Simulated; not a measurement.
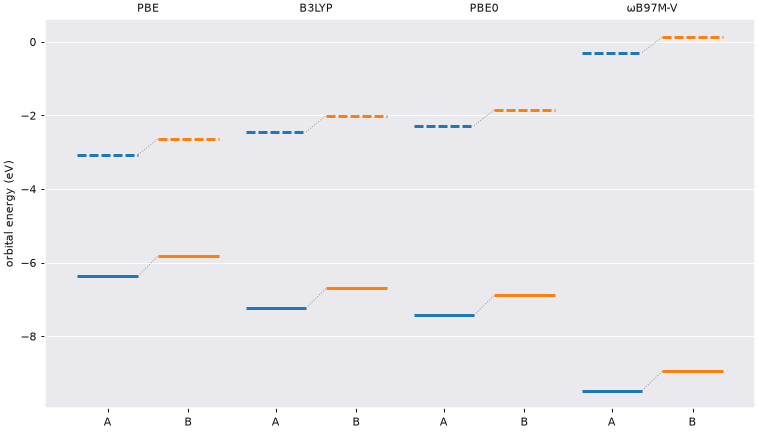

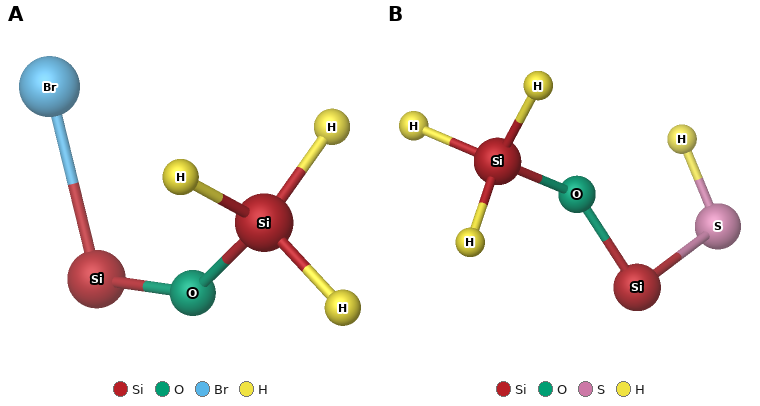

One change: A, Si₂H₃OBr (SMILES [SiH3]O[Si]Br), becomes B, Si₂H₄SO (SMILES [SiH3]O[Si]S). Br on Si is replaced by SH. HOMO (solid) and LUMO (dashed) computed in def2-TZVPP at PBE0-D4/def2-TZVP geometries, both minima by their frequencies, gas phase. Empty levels above zero depend strongly on the basis.

**What does the change do to HOMO and LUMO?**

PBE: the HOMO rises by 0.55 eV, the LUMO rises by 0.43 eV, and the separation goes from 3.30 to 3.18 eV. B3LYP: the HOMO rises by 0.54 eV, the LUMO rises by 0.44 eV, and the separation goes from 4.79 to 4.69 eV. PBE0: the HOMO rises by 0.54 eV, the LUMO rises by 0.43 eV, and the separation goes from 5.15 to 5.04 eV. ωB97M-V: the HOMO rises by 0.53 eV, the LUMO rises by 0.42 eV, and the separation goes from 9.18 to 9.08 eV.

**Do the functionals agree on the effect?**

They agree on the direction for both levels; the HOMO shift lies between 0.53 and 0.55 eV and the LUMO shift between 0.42 and 0.44 eV, while the separations themselves differ by up to 5.9 eV between functionals.

Note: one conformer of each flexible molecule.
